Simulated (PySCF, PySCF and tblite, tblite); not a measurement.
# C₅H₁₂P₂Si: a path driven as a shift of bonds, and NMR exchange, part 2 of 2

PySCF and tblite. Atoms count from 0. Earlier steps stand in the parts before.

## 9. Shieldings, start: BP86/pcSseg-1

What the job is given:

```
{"job": {"kind": "nmr", "xc": "BP86", "basis": "pcSseg-1", "pop": false}, "charge": 0, "multiplicity": 1}
C      2.471555     1.760065    -0.739907
C      2.167919     0.495389    -0.505139
C      1.036986    -0.233613    -1.132920
Si    -0.380602    -0.446309     0.166368
P      0.598972    -1.502408     1.921564
P     -1.323299     1.541419     0.730576
C     -1.741962    -1.557419    -0.536794
C     -3.013185    -1.198018    -0.587137
H      1.925766     2.347144    -1.461519
H      3.284327     2.257395    -0.238879
H      2.729462    -0.075001     0.226190
H      1.364037    -1.222076    -1.454911
H      0.666835     0.307209    -2.003351
H     -0.581046    -1.669419     2.623530
H      0.900160    -0.332420     2.598868
H     -0.104179     2.175196     0.894260
H     -1.431798     1.971059    -0.581495
H     -1.453405    -2.539375    -0.888613
H     -3.789101    -1.841258    -0.972860
H     -3.332588    -0.226883    -0.237127
```

The log of the run:

```text
coarse grid: 17744 points
cycle   1  E = -1169.7812651230  dE =  4.868e-01  |g| = 6.392e-01  |ddm| = 4.116e+00
cycle   2  E = -1169.6605884249  dE =  1.207e-01  |g| = 9.182e-01  |ddm| = 1.540e+00
cycle   3  E = -1169.8937383146  dE = -2.331e-01  |g| = 7.925e-02  |ddm| = 1.016e+00
cycle   4  E = -1169.8951043578  dE = -1.366e-03  |g| = 5.255e-02  |ddm| = 1.827e-01
cycle   5  E = -1169.8956977911  dE = -5.934e-04  |g| = 2.311e-02  |ddm| = 6.251e-02
cycle   6  E = -1169.8958494570  dE = -1.517e-04  |g| = 4.564e-03  |ddm| = 2.789e-02
cycle   7  E = -1169.8958537681  dE = -4.311e-06  |g| = 2.348e-03  |ddm| = 6.472e-03
final grid: 156288 points
cycle   8  E = -1169.9620890685  dE = -4.465e-05  |g| = 7.412e-03  |ddm| = 4.147e-02
cycle   9  E = -1169.9620359155  dE =  5.315e-05  |g| = 1.547e-02  |ddm| = 2.105e-02
cycle  10  E = -1169.9621011294  dE = -6.521e-05  |g| = 2.946e-03  |ddm| = 1.594e-02
cycle  11  E = -1169.9621035479  dE = -2.419e-06  |g| = 5.095e-04  |ddm| = 3.091e-03
cycle  12  E = -1169.9621036022  dE = -5.432e-08  |g| = 2.833e-04  |ddm| = 7.567e-04
cycle  13  E = -1169.9621036244  dE = -2.221e-08  |g| = 6.284e-05  |ddm| = 2.826e-04
cycle  14  E = -1169.9621036254  dE = -9.782e-10  |g| = 1.944e-05  |ddm| = 9.605e-05
converged SCF energy = -1169.9621036254

GIAO shielding tensors (ppm)
atom      isotropic    diamagn.    paramagn.     s11        s22        s33       span
  0 C       63.613     253.793    -190.180    -40.929     80.182    151.585    192.514
  1 C       41.550     259.463    -217.913    -74.160     41.187    157.623    231.784
  2 C      144.184     255.197    -111.013    128.665    149.619    154.268     25.604
  3 Si     317.930     884.991    -567.060    279.631    320.821    353.339     73.709
  4 P      580.280     969.482    -389.202    518.218    598.029    624.594    106.376
  5 P      601.726     970.839    -369.113    519.638    582.362    703.177    183.539
  6 C       38.090     262.497    -224.407    -72.383     23.049    163.604    235.987
  7 C       42.215     254.393    -212.178    -72.892     42.859    156.679    229.571
  8 H       26.492      32.493      -6.001     22.479     25.936     31.061      8.582
  9 H       26.505      29.212      -2.707     23.254     25.718     30.543      7.289
 10 H       25.723      32.914      -7.191     22.835     24.410     29.924      7.089
 11 H       29.343      32.355      -3.012     26.023     27.633     34.372      8.350
 12 H       30.002      34.456      -4.454     27.036     28.576     34.394      7.358
 13 H       30.629      31.217      -0.588     25.699     27.825     38.362     12.663
 14 H       30.554      32.359      -1.805     25.456     29.177     37.029     11.573
 15 H       30.141      33.541      -3.400     25.263     28.401     36.761     11.497
 16 H       30.726      33.635      -2.910     26.100     27.004     39.073     12.973
 17 H       25.138      31.788      -6.651     22.246     24.792     28.376      6.130
 18 H       25.362      28.028      -2.666     22.687     24.459     28.940      6.253
 19 H       25.454      33.095      -7.641     22.163     23.217     30.983      8.820
```

Run time: 46 s. Hardware: 1 thread of Arm Neoverse V2, shared host; peak memory 0.84 GiB.

Key values: HOMO -6.14 eV, LUMO -1.67 eV; dipole 1.00 D.

## 10. Shieldings, saddle of leg 1: BP86/pcSseg-1

What the job is given:

```
{"job": {"kind": "nmr", "xc": "BP86", "basis": "pcSseg-1", "pop": false}, "charge": 0, "multiplicity": 1}
C      1.970085     1.080524    -0.127617
C      1.823117    -0.086995    -0.897864
C      0.780130    -0.224995    -1.808214
Si     0.058572     0.020043     0.269534
P      0.834859    -0.785020     2.283720
P     -1.137759     1.918618    -0.035330
C     -1.216031    -1.406897    -0.017811
C     -2.403816    -1.242055    -0.574440
H      1.739922     2.024216    -0.602218
H      2.788373     1.120920     0.575047
H      2.356973    -0.975512    -0.589506
H      0.651209    -1.160181    -2.324244
H      0.428678     0.645805    -2.336831
H     -0.427842    -0.844010     2.844327
H      1.088835     0.454301     2.846358
H     -2.102968     1.522264     0.871848
H     -0.465969     2.652862     0.928398
H     -0.934377    -2.396761     0.328974
H     -3.111364    -2.046368    -0.706357
H     -2.720628    -0.270757    -0.927773
```

The log of the run:

```text
coarse grid: 17744 points
cycle   1  E = -1169.7033092481  dE =  6.511e-01  |g| = 6.504e-01  |ddm| = 4.207e+00
cycle   2  E = -1169.5588241097  dE =  1.445e-01  |g| = 9.613e-01  |ddm| = 1.883e+00
cycle   3  E = -1169.8149357900  dE = -2.561e-01  |g| = 1.255e-01  |ddm| = 1.445e+00
cycle   4  E = -1169.8192437926  dE = -4.308e-03  |g| = 7.116e-02  |ddm| = 3.379e-01
cycle   5  E = -1169.8202465070  dE = -1.003e-03  |g| = 3.841e-02  |ddm| = 1.237e-01
cycle   6  E = -1169.8206632680  dE = -4.168e-04  |g| = 7.704e-03  |ddm| = 5.989e-02
cycle   7  E = -1169.8206694703  dE = -6.202e-06  |g| = 5.971e-03  |ddm| = 2.059e-02
cycle   8  E = -1169.8206806108  dE = -1.114e-05  |g| = 1.577e-03  |ddm| = 8.663e-03
cycle   9  E = -1169.8206813985  dE = -7.877e-07  |g| = 1.826e-04  |ddm| = 2.369e-03
final grid: 156288 points
cycle  10  E = -1169.8862236652  dE = -5.375e-05  |g| = 6.041e-03  |ddm| = 5.621e-02
cycle  11  E = -1169.8862073889  dE =  1.628e-05  |g| = 9.288e-03  |ddm| = 1.652e-02
cycle  12  E = -1169.8862314079  dE = -2.402e-05  |g| = 1.670e-03  |ddm| = 1.362e-02
cycle  13  E = -1169.8862321591  dE = -7.512e-07  |g| = 7.679e-04  |ddm| = 3.076e-03
cycle  14  E = -1169.8862322806  dE = -1.215e-07  |g| = 2.001e-04  |ddm| = 9.077e-04
cycle  15  E = -1169.8862323186  dE = -3.799e-08  |g| = 4.867e-05  |ddm| = 3.273e-04
cycle  16  E = -1169.8862323190  dE = -4.211e-10  |g| = 2.488e-05  |ddm| = 8.657e-05
converged SCF energy = -1169.8862323190

GIAO shielding tensors (ppm)
atom      isotropic    diamagn.    paramagn.     s11        s22        s33       span
  0 C      111.249     261.397    -150.148     70.189    105.233    158.324     88.135
  1 C       30.275     260.548    -230.272    -85.091     11.628    164.289    249.380
  2 C       99.084     259.387    -160.303     40.940     98.218    158.093    117.153
  3 Si     431.013     877.153    -446.139    281.223    439.985    571.831    290.608
  4 P      516.267     969.377    -453.110    383.862    553.179    611.761    227.899
  5 P      549.092     969.009    -419.918    446.625    584.916    615.734    169.109
  6 C       16.220     266.381    -250.162   -103.986     13.202    139.443    243.428
  7 C       59.550     255.184    -195.635    -40.164     57.569    161.244    201.408
  8 H       28.305      33.937      -5.632     25.404     25.900     33.613      8.209
  9 H       29.161      33.514      -4.353     27.183     27.960     32.339      5.155
 10 H       22.895      32.481      -9.585     17.723     24.462     26.500      8.777
 11 H       28.433      33.020      -4.587     26.729     27.002     31.567      4.838
 12 H       26.258      33.201      -6.943     23.718     23.790     31.266      7.548
 13 H       30.095      32.018      -1.923     25.928     27.542     36.816     10.888
 14 H       30.360      32.343      -1.983     26.582     28.391     36.106      9.525
 15 H       29.544      31.806      -2.263     24.764     27.361     36.505     11.741
 16 H       29.466      31.533      -2.066     25.134     27.333     35.932     10.798
 17 H       25.185      33.681      -8.496     19.551     26.469     29.535      9.984
 18 H       26.362      29.343      -2.981     24.736     25.666     28.682      3.946
 19 H       26.514      33.602      -7.088     23.429     25.064     31.048      7.619
```

It took 61 s on 1 thread of Arm Neoverse V2, shared host; peak memory 0.85 GiB.

Key values: HOMO -4.90 eV, LUMO -2.12 eV; dipole 0.60 D.

The fields below are evaluated on a grid from the run's orbitals.

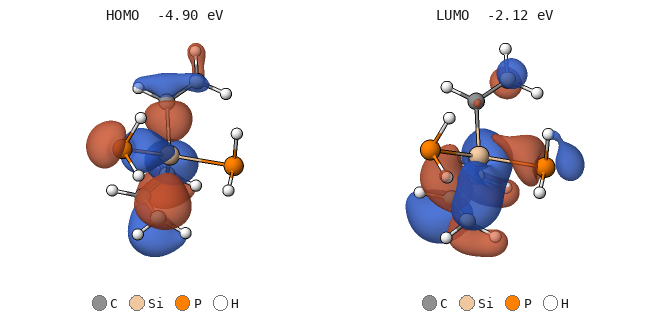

BP86/pcSseg-1 orbitals near the gap, drawn at the value that encloses 70 % of each; the two colours are the two signs.

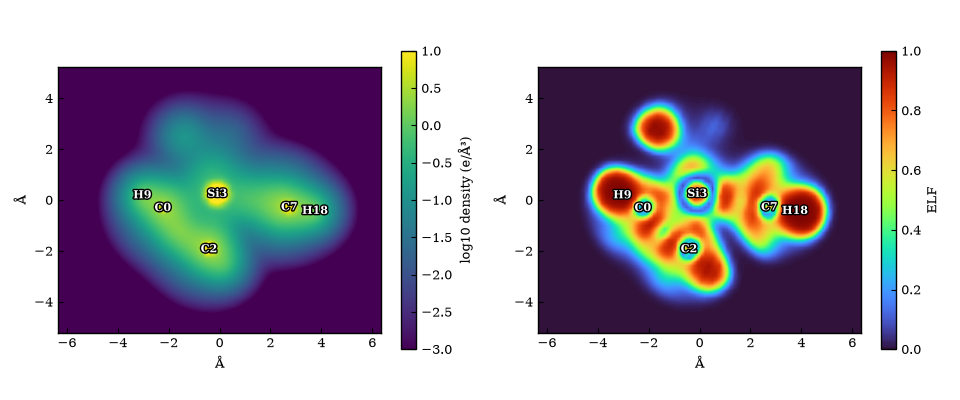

Density (left) and ELF (right) in a plane through or near 6 of the atoms.

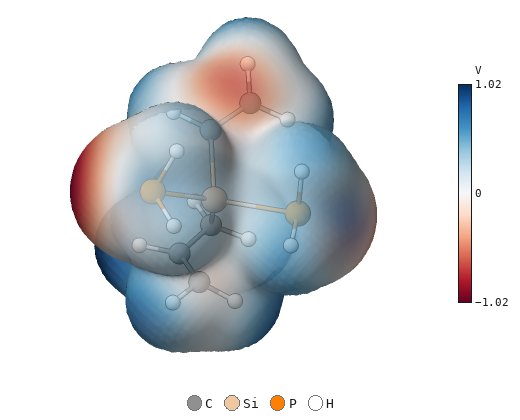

The potential that a unit positive charge feels on the 0.002 e/bohr³ surface, from -0.85 V near P4 to 1.02 V near H10.

## 11. Shieldings, end: BP86/pcSseg-1

What the job is given:

```
{"job": {"kind": "nmr", "xc": "BP86", "basis": "pcSseg-1", "pop": false}, "charge": 0, "multiplicity": 1}
C      1.590957    -0.101925    -0.335371
C      1.291829     0.083562    -1.775857
C      1.414612     1.230044    -2.423739
Si    -0.070428    -0.122911     0.645034
P      0.469141     0.155480     2.840481
P     -1.422565     1.374310    -0.394880
C     -0.907276    -1.816232     0.503334
C     -2.037726    -2.015020    -0.153064
H      2.221289     0.707475     0.033583
H      2.114145    -1.041693    -0.166688
H      0.905198    -0.789706    -2.284592
H      1.156607     1.329347    -3.463584
H      1.800415     2.113580    -1.940635
H     -0.847701     0.198435     3.265340
H      0.548206     1.536340     2.765006
H     -2.216084     1.608924     0.718375
H     -0.616353     2.463757    -0.111901
H     -0.427495    -2.649670     1.001147
H     -2.511946    -2.981876    -0.226013
H     -2.540047    -1.201082    -0.656298
```

The log of the run:

```text
coarse grid: 17744 points
cycle   1  E = -1169.7793577808  dE =  4.899e-01  |g| = 6.433e-01  |ddm| = 4.096e+00
cycle   2  E = -1169.6381209960  dE =  1.412e-01  |g| = 9.545e-01  |ddm| = 1.656e+00
cycle   3  E = -1169.8931515481  dE = -2.550e-01  |g| = 8.682e-02  |ddm| = 1.147e+00
cycle   4  E = -1169.8952590936  dE = -2.108e-03  |g| = 4.477e-02  |ddm| = 1.956e-01
cycle   5  E = -1169.8956107387  dE = -3.516e-04  |g| = 2.474e-02  |ddm| = 5.564e-02
cycle   6  E = -1169.8957821648  dE = -1.714e-04  |g| = 5.245e-03  |ddm| = 2.883e-02
cycle   7  E = -1169.8957887079  dE = -6.543e-06  |g| = 2.193e-03  |ddm| = 1.040e-02
final grid: 156288 points
cycle   8  E = -1169.9617993535  dE = -4.940e-05  |g| = 6.901e-03  |ddm| = 4.023e-02
cycle   9  E = -1169.9617677898  dE =  3.156e-05  |g| = 1.217e-02  |ddm| = 2.350e-02
cycle  10  E = -1169.9618100793  dE = -4.229e-05  |g| = 3.014e-03  |ddm| = 1.661e-02
cycle  11  E = -1169.9618126116  dE = -2.532e-06  |g| = 5.078e-04  |ddm| = 2.946e-03
cycle  12  E = -1169.9618125912  dE =  2.037e-08  |g| = 1.891e-04  |ddm| = 6.331e-04
cycle  13  E = -1169.9618126007  dE = -9.508e-09  |g| = 5.314e-05  |ddm| = 2.011e-04
cycle  14  E = -1169.9618126014  dE = -6.632e-10  |g| = 1.867e-05  |ddm| = 6.665e-05
converged SCF energy = -1169.9618126014

GIAO shielding tensors (ppm)
atom      isotropic    diamagn.    paramagn.     s11        s22        s33       span
  0 C      149.526     254.520    -104.995    130.330    147.110    171.137     40.806
  1 C       40.064     258.522    -218.458    -77.403     37.120    160.475    237.878
  2 C       63.669     253.831    -190.162    -40.828     79.456    152.378    193.206
  3 Si     319.539     884.302    -564.762    274.905    319.398    364.315     89.410
  4 P      554.200     968.859    -414.659    491.651    580.795    590.155     98.504
  5 P      562.471     970.678    -408.207    509.196    573.823    604.395     95.199
  6 C       38.834     262.457    -223.624    -70.202     23.195    163.508    233.711
  7 C       40.879     255.107    -214.227    -75.853     38.417    160.075    235.928
  8 H       29.985      33.705      -3.720     26.287     29.646     34.022      7.735
  9 H       29.490      32.079      -2.590     25.945     28.095     34.430      8.485
 10 H       25.688      32.935      -7.247     22.738     25.248     29.078      6.340
 11 H       26.601      29.507      -2.905     23.317     26.030     30.457      7.140
 12 H       26.633      32.317      -5.684     22.278     26.262     31.359      9.081
 13 H       30.313      31.354      -1.041     25.701     27.932     37.305     11.604
 14 H       30.368      31.981      -1.612     25.509     28.537     37.059     11.550
 15 H       30.793      32.445      -1.652     26.470     27.500     38.408     11.938
 16 H       30.846      33.149      -2.303     26.578     28.701     37.257     10.679
 17 H       25.183      31.953      -6.770     22.367     24.918     28.264      5.897
 18 H       25.242      28.697      -3.455     22.515     24.583     28.629      6.113
 19 H       25.534      33.427      -7.893     22.087     23.403     31.112      9.025
```

It took 47 s on 1 thread of Arm Neoverse V2, shared host; peak memory 0.78 GiB.

Key values: HOMO -5.92 eV, LUMO -1.64 eV; dipole 0.29 D.

## 12. Kinetics and line shapes

What the job is given:

```
{"job": {"smiles": "C=CC[Si](P)(P)C=C", "charge": 0, "mult": 1, "motion": "shift", "what": "1,3-shift of an allyl silane or germane", "atoms": [3, 2, 0], "drives": [{"terms": [["d", [3, 2], 1], ["d", [3, 0], -1]], "neg": true, "n": 14}], "study": "path", "level": {"kind": "nmr", "xc": "BP86", "basis": "pcSseg-1"}, "fields": [100, 200, 400], "first": 1, "seed": 448, "kind": "path"}, "charge": 0, "multiplicity": 1}
C      2.471555     1.760065    -0.739907
C      2.167919     0.495389    -0.505139
C      1.036986    -0.233613    -1.132920
Si    -0.380602    -0.446309     0.166368
P      0.598972    -1.502408     1.921564
P     -1.323299     1.541419     0.730576
C     -1.741962    -1.557419    -0.536794
C     -3.013185    -1.198018    -0.587137
H      1.925766     2.347144    -1.461519
H      3.284327     2.257395    -0.238879
H      2.729462    -0.075001     0.226190
H      1.364037    -1.222076    -1.454911
H      0.666835     0.307209    -2.003351
H     -0.581046    -1.669419     2.623530
H      0.900160    -0.332420     2.598868
H     -0.104179     2.175196     0.894260
H     -1.431798     1.971059    -0.581495
H     -1.453405    -2.539375    -0.888613
H     -3.789101    -1.841258    -0.972860
H     -3.332588    -0.226883    -0.237127
```

The log of the run:

```text
stationary points (kcal/mol above the start)
  n  kind          group   xTB      DFT    lowest mode
  0  minimum      C1       0.00     0.00      31.2
  1  saddle       C1      36.75    46.28    -381.8
  2  minimum      C1      -0.02     0.15      22.8

GFN2-xTB energies: T/K, barrier G, reaction G (kcal/mol), k forward, k back (1/s)
 150.00    36.35    -0.13   3.42e-41   2.22e-41
 200.00    36.56    -0.15    4.7e-28   3.23e-28
 250.00    36.76    -0.17   3.82e-20   2.72e-20
 298.15    36.95    -0.19   5.15e-15   3.76e-15
 350.00    37.14    -0.20   4.72e-11   3.52e-11
 400.00    37.31    -0.22   3.43e-08   2.59e-08
 500.00    37.64    -0.25   0.000367   0.000284

BP86/pcSseg-1 + D3(BJ) energies: T/K, barrier G, reaction G (kcal/mol), k forward, k back (1/s)
 150.00    45.87     0.04   4.57e-55   5.23e-55
 200.00    46.08     0.02   1.84e-38   1.94e-38
 250.00    46.28     0.00   1.81e-28   1.81e-28
 298.15    46.47    -0.02   5.39e-22   5.24e-22
 350.00    46.66    -0.03   5.34e-17   5.09e-17
 400.00    46.84    -0.05   2.15e-13   2.01e-13
 500.00    47.17    -0.08   2.52e-08   2.32e-08
```

Barriers by level (kcal/mol; entropies in cal/(mol K)). Zero-point and thermal terms come from xTB in every row. ΔG‡ leaves symmetry out; the rate counts one path; effective ΔG‡, where given, is the barrier that would give that rate by Eyring's equation alone:

```
                 level    ΔE‡  with zero-point    ΔH‡   ΔS‡  ΔG‡ (298 K)  ΔE of reaction  k at 298 K (1/s)  effective ΔG‡
              GFN2-xTB  36.75            35.85  35.23  -5.7        36.95           -0.02           5.1e-15          36.95
BP86/pcSseg-1 + D3(BJ)  46.28            45.37  44.76  -5.7        46.47            0.15           5.4e-22          46.47
```

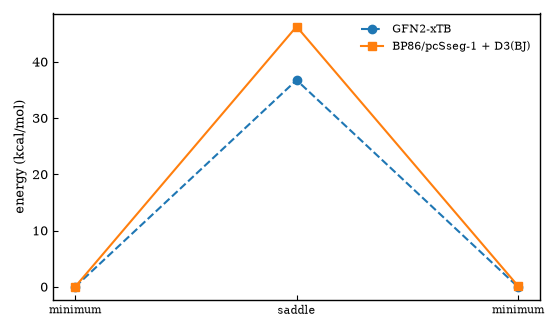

The xTB stationary points, at both levels.

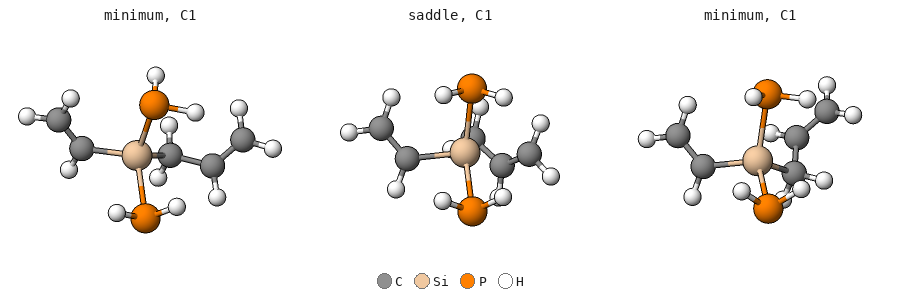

The stationary points in order.

Sites that the driver pairs across this motion, and where their lines would merge (no couplings; faster rotations or exchange between molecules can average them sooner):

```
nucleus        sites: shielding (ppm)  proton frequency (MHz)  spread (Hz)  coalescence (K)  lines at 298 K
    13C     C0: 63.6; C0 (end): 149.5                     400         8643        above 800               –
    13C     C2: 144.2; C2 (end): 63.7                     400         8100        above 800               –
    31P    P5: 601.7; P5 (end): 562.5                     400         6362        above 800               –
    31P    P4: 580.3; P4 (end): 554.2                     400         4227        above 800               –
     1H    H8: 26.49; H8 (end): 29.98                     400         1397        above 800               –
     1H  H12: 30.00; H12 (end): 26.63                     400         1348        above 800               –
     1H    H9: 26.50; H9 (end): 29.49                     400         1194        above 800               –
     1H  H11: 29.34; H11 (end): 26.60                     400         1096        above 800               –
```

Rows that set an atom against itself at the end compare its shielding in the two forms.

## 13. What came out

What follows sums up all 2 parts.

| quantity | value |
| --- | --- |
| barrier (BP86/pcSseg-1 + D3(BJ)) | ΔE‡ 46.3, ΔG‡(298 K) 46.5 kcal/mol |
| barrier (GFN2-xTB) | ΔE‡ 36.8 kcal/mol |
| rate at 298 K | 5.4e-22 s⁻¹ |
| end of the path | 0.1 kcal/mol from the start |
| stages that failed or stayed incomplete | 1 |

**Reading.** DFT puts the top 46.3 kcal/mol above the start (xTB: 36.8); the rate from the DFT barrier is 5.4e-22 s⁻¹ at 298 K. An error of 1.4 kcal/mol changes that rate tenfold. It was not proven that each saddle links the two ends.
